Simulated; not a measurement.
**WO2 monolayer (1T) under biaxial strain in the plane of the sheet**

Wanted: the shifts of the zone-centre modes of WO2 monolayer (1T) with strain.

Calculated with an electronic-structure code; DFT LDA, scalar-relativistic, plane waves, PAW; PAW set soft_1.

## Step 1: The starting structure

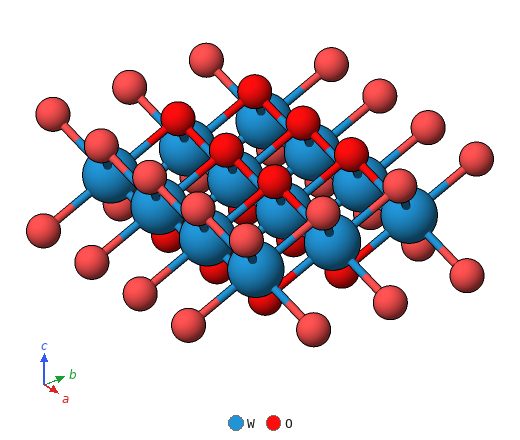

Start, viewed slightly off an axis; tungsten blue, oxygen red. 3×2×1 cells are drawn. Some periodic images of atoms are drawn too.

The cell holds 3 atoms: 1 W and 2 O. Cell: a = 2.820 Å, b = 2.820 Å, c = 28.308 Å, α = 90.0°, β = 90.0°, γ = 120.0°. Vacuum lies along c. The height across the vacuum is the one that the program set for its solve, not the one typed.

## Step 2: A rough relaxation first

The start is far from rest, so a relaxation with loose tolerances brings it close first. The program lengthens the typed cell of 20.0 Å along the normal to 28.3 Å, as its cut-off of the electrostatics needs, and moves no atom.

File input.yaml:

```yaml
crystal:
  lattice:
    - [2.82, 0.0, 0.0]
    - [-1.41, 2.44219, 0.0]
    - [0.0, 0.0, 20.0]
  atoms:
    - { symbol: W, position: [0.0, 0.0, 0.5] }
    - { symbol: O, position: [0.333333, 0.666667, 0.55635] }
    - { symbol: O, position: [0.666667, 0.333333, 0.44365] }
  periodic: [true, true, false]
kpoints:
  mp_grid: { grid: [9, 9, 1] }
hamiltonian:
  xc: lda
  pseudopotentials: { kind: paw, paw: { folder: soft_1 }, xc_functional: pbe }
scf:
  occupations: { method: gaussian, width: 0.1 }
output:
  forces: true
  stress: true
  eigenvalues: true
relax:
  adjacent_minimum: "off"
  f_tol: 0.05
  max_steps: 80
  cell: { stress_2d_tol: 0.02 }
```

Command:

```console
$ dft run input.yaml --threads 4 --pin off --max-ram 16384MiB --backend cpu --events-out ev --progress --plain --runs-dir out
```

Numbers of over 12 decimals in the logs are rounded to 6 here.

What it wrote:

```text
[...]
F+E_penalty+E_count = -11240.95249727 eV   max|allowed force component| = 3.491e-4 eV/Å   (the final SCF, on the basis selected at the relaxed cell)
  cell:  # Å, volume = 200.7507 Å³
    - [2.861598, 0.0, 0]
    - [-1.430799, 2.478216, 0]
    - [0, 0, 28.308]
  atoms:
    - { symbol: W, position: [0, 0, 0.353257] }
    - { symbol: O, position: [0.333333, 0.666667, 0.394810] }
    - { symbol: O, position: [0.666667, 0.333333, 0.311705] }
[key lines of the parts left out:]
SCF converged after 6 iterations
Free energy (F): -11240.952497 eV
Fermi energy:    -6.208908 eV
P = ½ c Tr σ = 0.0127 N/m
```

Elapsed: 2.3 s, on 4 threads of AMD EPYC 9R45, shared host; peak memory 0.5 GiB.

The steps of the relaxation:

| step | energy less that of the first step (eV) | largest force component (eV/Å) | volume (Å³) |
| --- | --- | --- | --- |
| 1 | 0.0000 | 1.8308 | 194.96 |
| 2 | -0.1460 | 0.1540 | 201.06 |
| 3 | -0.1475 | 0.0147 | 200.54 |
| 4 | -0.1475 | 0.0002 | 200.52 |
| 5* | -0.1517 | 0.0012 | 200.52 |
| 6 | -0.1515 | 0.0003 | 200.75 |
| 7* | -0.1517 | 0.0003 | 200.75 |

Relaxation steps marked * repeat the geometry before them on a plane-wave basis chosen anew for their cell, so energy and pressure can jump there.

Forces are held to the 12 operations that the run works with; a distortion that breaks them can't arise in this run.

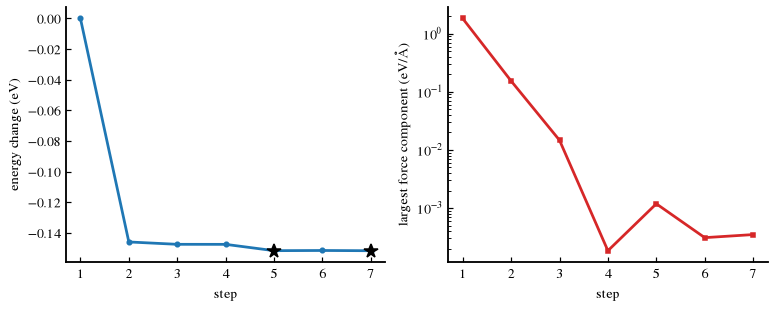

Energy and largest force along the relaxation. Stars mark steps on a basis chosen anew.

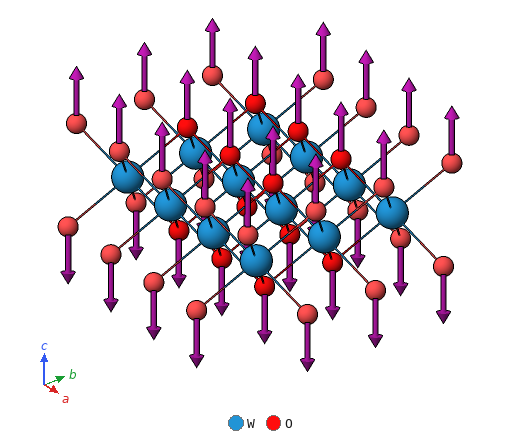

Displacements in the relaxation, exaggerated, measured against the changing cell; the longest in the cell stands for 0.05 Å. 3×2×1 cells are drawn. Some periodic images of atoms are drawn too.

| cell as run | before | after | change |
| --- | --- | --- | --- |
| a (Å) | 2.820 | 2.862 | +1.5 % |
| b (Å) | 2.820 | 2.862 | +1.5 % |

The atoms that moved most (Å, along periodic axes as changes of fractional coordinates times the final cell, across vacuum about the mean position):

| atom | dx | dy | dz | length |
| --- | --- | --- | --- | --- |
| O2 | 0.000 | 0.000 | 0.049 | 0.049 |
| O3 | 0.000 | 0.000 | -0.049 | 0.049 |

The relaxed structure:

```xyz
3
Lattice="2.8616 0.0000 0.0000 -1.4308 2.4782 0.0000 0.0000 0.0000 28.3080" Properties=species:S:1:pos:R:3
W     0.0000    0.0000   10.0000
O     0.0000    1.6521   11.1763
O     1.4308    0.8261    8.8237
```

Numbers from this step:

| Item | Value |
| --- | --- |
| gap on the k-mesh | 0 eV |
| area per atom | 2.364 Å² |

The relaxation ends with a largest force component of 3.5e-4 eV/Å.

## Step 3: Bringing the structure to rest

Harmonic phonons are second derivatives at a point where the forces vanish, and they are wanted at zero stress, so atoms and cell are relaxed first.

File input.yaml:

```yaml
crystal:
  lattice:
    - [2.8615977643, 0.0, 0.0]
    - [-1.4307988822, 2.4782163593, 0.0]
    - [0.0, 0.0, 28.308]
  atoms:
    - { symbol: W, position: [0.0, 0.0, 0.3532570298] }
    - { symbol: O, position: [0.3333333333, 0.6666666667, 0.3948095188] }
    - { symbol: O, position: [0.6666666667, 0.3333333333, 0.3117045408] }
  periodic: [true, true, false]
kpoints:
  mp_grid: { grid: [18, 18, 1] }
hamiltonian:
  xc: lda
  pseudopotentials: { kind: paw, paw: { folder: soft_1 }, xc_functional: pbe }
scf:
  occupations: { method: gaussian, width: 0.1 }
output:
  forces: true
  stress: true
  eigenvalues: true
  write_density: true
  write_potential: true
  elf: true
  volumetric_format: npy
relax:
  adjacent_minimum: "off"
  f_tol: 0.005
  max_steps: 80
  cell: { stress_2d_tol: 0.02 }
```

What it wrote:

```text
[...]
Crystal: 3 atoms, lattice volume = 200.751 Å³
Basis set: ecut = 420 eV, 3935 PW (Γ)
Bands: 17, of which v1, the nominal top of the filled ones, is band 13 counted from 1 (12 counted from 0)
Symmetry: 12 space group operations
[...]
k-points: 37 of 324
[...]
SCF iter   1: F=—  HF=-11243.329132 eV  |F-HF|=—  |Δ(HF+E_count)|=         —  Δρ=6.76e-2  dr2=9.90e0  ethr=3.10e-3  ⟨swp⟩=12.2  Hψ=5545  notcnv=0
[...]
SCF iter   9: F=-11240.973529 eV  HF=-11240.973529 eV  |F-HF|=2.18e-11  |Δ(HF+E_count)|=   8.65e-9  Δρ=2.04e-7  dr2=1.15e-10  ethr=1.84e-11  ⟨swp⟩=11.2  Hψ=5368  notcnv=0
SCF 1 converged in 9 iterations: F = -11240.973529 eV  dr2 = 1.15e-10
[...]
relax step   1: F+E_penalty+E_count = -11240.97352884 eV  Δ(F+E_penalty+E_count) = +0.000e0 eV  max|allowed force component| = 6.378e-2 eV/Å  Δτ_max = 0.0000 Å  P = -0.275 N/m  Ω = 200.751 Å³  fix = [c, alpha, beta]  reactions: c -0.000 N/m  (9 SCF iters, dr2 threshold 1.00e-7 eV, accepted)
Crystal: 3 atoms, lattice volume = 199.753 Å³
Basis set: ecut = 420 eV, 3923 PW (Γ)
[...]
SCF iter   5: F=-11240.974876 eV  HF=-11240.974876 eV  |F-HF|=2.44e-8  |Δ(HF+E_count)|=   4.91e-7  Δρ=1.54e-6  dr2=4.08e-9  ethr=3.57e-10  ⟨swp⟩=12.8  Hψ=6318  notcnv=0
SCF 2 converged in 5 iterations: F = -11240.974876 eV  dr2 = 4.08e-9
relax step   2: F+E_penalty+E_count = -11240.97487594 eV  Δ(F+E_penalty+E_count) = -1.347e-3 eV  max|allowed force component| = 2.349e-4 eV/Å  Δτ_max = 0.0068 Å  P = +0.032 N/m  Ω = 199.753 Å³  energy of the carried Pulay correction = +6.441e-4 eV  fix = [c, alpha, beta]  reactions: c +0.000 N/m  (5 SCF iters, dr2 threshold 2.54e-7 eV, accepted)
Crystal: 3 atoms, lattice volume = 199.814 Å³
[...]
SCF iter   4: F=-11240.974838 eV  HF=-11240.974838 eV  |F-HF|=1.09e-10  |Δ(HF+E_count)|=   2.21e-9  Δρ=2.69e-7  dr2=1.05e-10  ethr=6.59e-12  ⟨swp⟩=12.3  Hψ=4934  notcnv=0
SCF 3 converged in 4 iterations: F = -11240.974838 eV  dr2 = 1.05e-10
relax step   3: F+E_penalty+E_count = -11240.97483849 eV  Δ(F+E_penalty+E_count) = +3.744e-5 eV  max|allowed force component| = 1.342e-4 eV/Å  Δτ_max = 0.0003 Å  P = -0.001 N/m  Ω = 199.814 Å³  energy of the carried Pulay correction = +6.044e-4 eV  fix = [c, alpha, beta]  reactions: c -0.000 N/m  (4 SCF iters, dr2 threshold 1.71e-9 eV, accepted)
[...]
SCF iter   5: F=-11240.974234 eV  HF=-11240.974234 eV  |F-HF|=2.73e-11  |Δ(HF+E_count)|=  2.07e-10  Δρ=2.88e-8  dr2=1.53e-12  ethr=1.00e-12  ⟨swp⟩=16.7  Hψ=5563  notcnv=0
SCF 4 converged in 5 iterations: F = -11240.974234 eV  dr2 = 1.53e-12
relax step   4: F+E_penalty+E_count = -11240.97423438 eV  Δ(F+E_penalty+E_count) = +6.041e-4 eV  max|allowed force component| = 2.917e-4 eV/Å  Δτ_max = 0.0000 Å  P = -0.017 N/m  Ω = 199.814 Å³  fix = [c, alpha, beta]  reactions: c -0.000 N/m  stress off target by 1.72e-2 N/m on what of the cell is left free  SCF on the basis re-selected at this cell (its energy is not comparable with the rows above)  (5 SCF iters)
basis re-selected at this cell: Δ(F+E_penalty+E_count) = +6.041e-4 eV, ΔP = -0.016 N/m vs the last step (what re-selecting the basis moved, of the pressure what is left beyond the Pulay correction that the steps carried, after the strain that the cell walked since its last selection, with what the two solves' SCF thresholds leave and, on support functions, any second-order correction that the steps lacked; it is no m [...]
WARN: The output density's exchange-correlation potential varies sharply where the density is thin. Do not read a vacuum level from v_tot or v_xc, or from such a field of the output density. On a cell that repeats whose density bears no net charge and no dipole along the vacuum's axis use v_es (v_loc + v_h of the components); under efield.dipole_correction with no amplitude use v_es + v_field, which holds any externa [...]
SCF converged after 5 iterations
Free energy (F): -11240.974234 eV
[...]
Internal energy: -11240.967274 eV  (E = F + TS)
E sigma→0 (E₀):  -11240.970754 eV
Entropy (-TS):   -0.006960 eV (-2.320 meV/atom)
Fermi energy:    -6.248177 eV
[...]
--- Forces (eV/Å), atoms counted from 1 ---
  atom   1  W     -0.00000000     0.00000000     0.00000000
  atom   2  O     -0.00000000     0.00000000    -0.00029171
  atom   3  O      0.00000000     0.00000000     0.00029171
  max |Σ_I F_I| component: 3.70e-17 eV/Å
--- 2D stress c σ (N/m, compression-positive) ---
       -0.017236      -0.000000       0.000000
       -0.000000      -0.017236       0.000000
        0.000000       0.000000      -0.000000
  P = ½ c Tr σ = -0.0172 N/m
--- Band table (eV; the first three rows and the last of 37) ---
  k-point 0: bands = [... 9 lower, -10.6724, -9.7542, -9.7542, -6.7145, -6.7145, -5.5326, -2.5083, -1.5860]
  k-point 1: bands = [... 9 lower, -10.5651, -9.9976, -9.8512, -6.7216, -6.5943, -5.5194, -2.3409, -1.7319]
  k-point 2: bands = [... 9 lower, -10.6293, -10.3080, -10.0854, -6.7882, -6.2845, -5.4581, -2.1449, -1.7231]
  k-point 36: bands = [... 9 lower, -11.6921, -11.6921, -10.8650, -5.3201, -5.2256, -5.2256, -0.4939, -0.4939]
--- Relaxed structure (3 steps of the walk, 3 accepted, 1 SCFs on fresh bases) ---
[...]
cell:  # Å, volume = 199.8144 Å³
    - [2.854917, 2.8800005929430156e-11, 0]
    - [-1.427459, 2.472431, 0]
    - [0, 0, 28.308]
  atoms:
    - { symbol: W, position: [0, 0, 0.3532570298] }
    - { symbol: O, position: [0.333333, 0.666667, 0.395042] }
    - { symbol: O, position: [0.666667, 0.333333, 0.311472] }
```

Run time: 3.5 s. Hardware: 4 threads; peak memory 0.6 GiB; 13 s of CPU time.

Step by step:

| step | energy less that of the first step (eV) | largest force component (eV/Å) | volume (Å³) |
| --- | --- | --- | --- |
| 1 | 0.0000 | 0.0638 | 200.75 |
| 2 | -0.0013 | 0.0002 | 199.75 |
| 3 | -0.0013 | 0.0001 | 199.81 |
| 4* | -0.0007 | 0.0003 | 199.81 |

Relaxation steps marked * repeat the geometry before them on a plane-wave basis chosen anew for their cell, so energy and pressure can jump there.

Forces are held to the 12 operations that the run works with; a distortion that breaks them can't arise in this run.

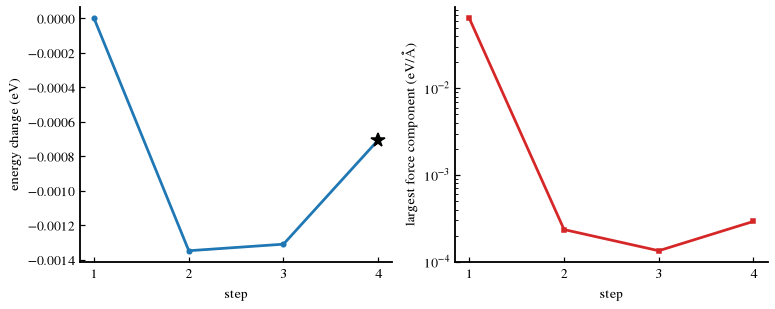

Energy and largest force along the relaxation. Stars mark steps on a basis chosen anew.

| cell as run | before | after | change |
| --- | --- | --- | --- |
| a (Å) | 2.862 | 2.855 | -0.2 % |
| b (Å) | 2.862 | 2.855 | -0.2 % |

The relaxed structure:

```xyz
3
Lattice="2.8549 0.0000 0.0000 -1.4275 2.4724 0.0000 0.0000 0.0000 28.3080" Properties=species:S:1:pos:R:3
W     0.0000    0.0000   10.0000
O     0.0000    1.6483   11.1828
O     1.4275    0.8241    8.8172
```

Numbers from this step:

```yaml
area_per_atom: 2.353 Å²
```

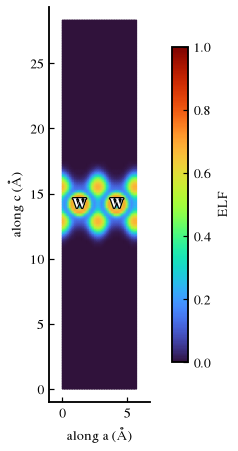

ELF in the ac plane at fractional y = 0.000, with atoms of W within 0.2 Å of it. It is the smooth field of the valence electrons, not physical close to the nuclei. The map starts off the cell's origin, so that atoms lie inside it.

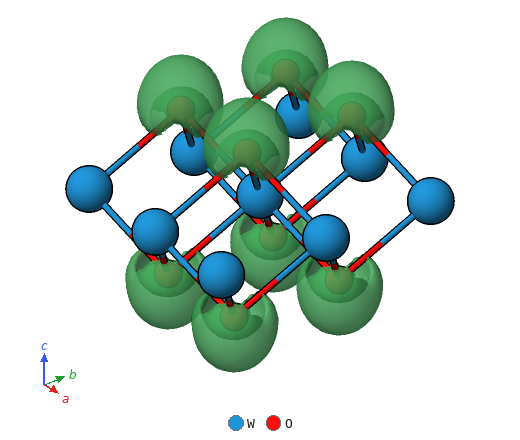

Surface of ELF = 0.79. 2×2×1 cells are drawn.

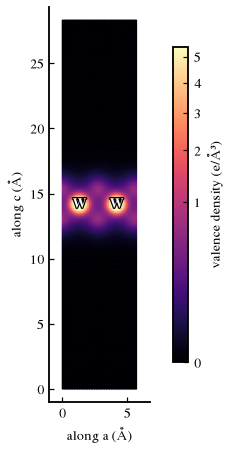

Valence density in the ac plane at fractional y = 0.000, with atoms of W within 0.2 Å of it. It is the smooth field of the valence electrons, not physical close to the nuclei. The map starts off the cell's origin, so that atoms lie inside it. The colour scale is stretched toward low values.

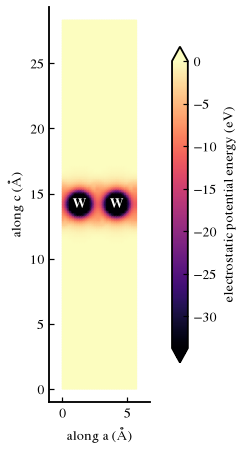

Electrostatic potential energy in the ac plane at fractional y = 0.000, with atoms of W within 0.2 Å of it. With pseudopotentials it is smooth inside the atoms' cores, unlike the true potential. The map starts off the cell's origin, so that atoms lie inside it.

## Step 4: Tight relaxation

Phonons need small forces and stress, so the relaxation is finished with tight tolerances on 18×18×1 k points.

input.yaml, the sections that differ from step 3:

```yaml
crystal:
  lattice:
    - [2.8549170673, 0.0, 0.0]
    - [-1.4274585337, 2.4724307059, 0.0]
    - [0.0, 0.0, 28.308]
  atoms:
    - { symbol: W, position: [0.0, 0.0, 0.3532570298] }
    - { symbol: O, position: [0.3333333333, 0.6666666667, 0.3950417703] }
    - { symbol: O, position: [0.6666666667, 0.3333333333, 0.3114722893] }
  periodic: [true, true, false]
scf:
  occupations: { method: methfessel_paxton, width: 0.2 }
relax:
  adjacent_minimum: "off"
  f_tol: 0.001
  max_steps: 60
  cell: { stress_2d_tol: 0.002 }
# kpoints, hamiltonian, output: as in step 3
```

What it wrote:

```text
[...]
Crystal: 3 atoms, lattice volume = 199.814 Å³
Basis set: ecut = 420 eV, 3923 PW (Γ)
Bands: 17, of which v1, the nominal top of the filled ones, is band 13 counted from 1 (12 counted from 0)
Symmetry: 12 space group operations
[...]
k-points: 37 of 324
[...]
--- Relaxed structure (2 steps of the walk, 2 accepted, 1 SCFs on fresh bases) ---
[...]
cell:  # Å, volume = 199.7641 Å³
    - [2.854557, 2.8863779399689932e-11, 0]
    - [-1.427279, 2.472119, 0]
    - [0, 0, 28.308]
  atoms:
    - { symbol: W, position: [0, 0, 0.353257] }
    - { symbol: O, position: [0.333333, 0.666667, 0.395048] }
    - { symbol: O, position: [0.666667, 0.333333, 0.311466] }
[key lines of the parts left out:]
SCF converged after 6 iterations
Free energy (F): -11240.971513 eV
Fermi energy:    -6.251735 eV
P = ½ c Tr σ = 0.0010 N/m
```

The job ended after 2.7 s (4 threads; peak memory 0.59 GiB; 9.8 s of CPU time).

Little changed from the start: no atom moved by 0.005 Å and no cell edge by 0.1 %.

This step gave:

* area per atom: 2.352 Å²

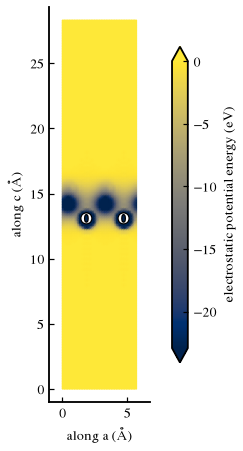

Electrostatic potential energy in the ac plane at fractional y = 0.333, with atoms of O within 0.2 Å of it. With pseudopotentials it is smooth inside the atoms' cores, unlike the true potential.

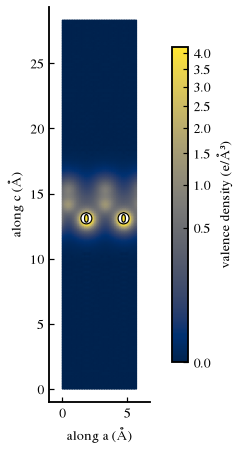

Valence density in the ac plane at fractional y = 0.333, with atoms of O within 0.2 Å of it. It is the smooth field of the valence electrons, not physical close to the nuclei. The colour scale is stretched toward low values.

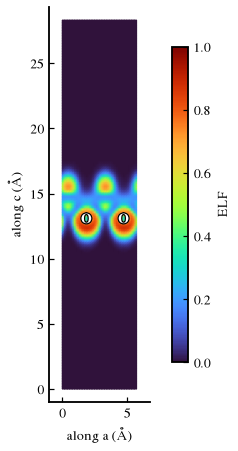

ELF in the ac plane at fractional y = 0.333, with atoms of O within 0.2 Å of it. It is the smooth field of the valence electrons, not physical close to the nuclei.

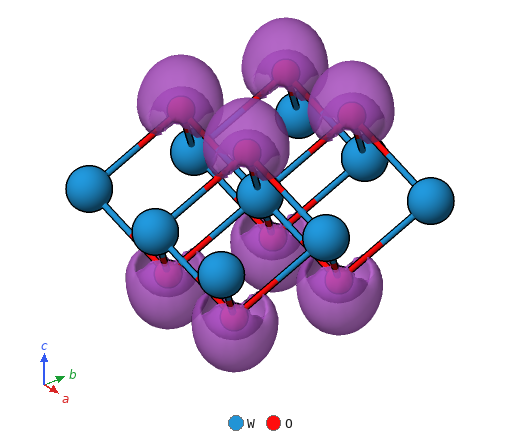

Surface of ELF = 0.79. 2×2×1 cells are drawn.

The largest force component left is 0.059 meV/Å, within the tolerances set.

(Part 1 of 2 ends here.)

[Logs are printed without paths, hosts, clocks, repeated set-up lines and the standing remarks that a program may print on its own settings, such as how far it seeks lower states.]

[Hosts, paths, dates, database ids (printed as entryN), source tags and the programs' standing remarks are cut or masked in the printed files.]
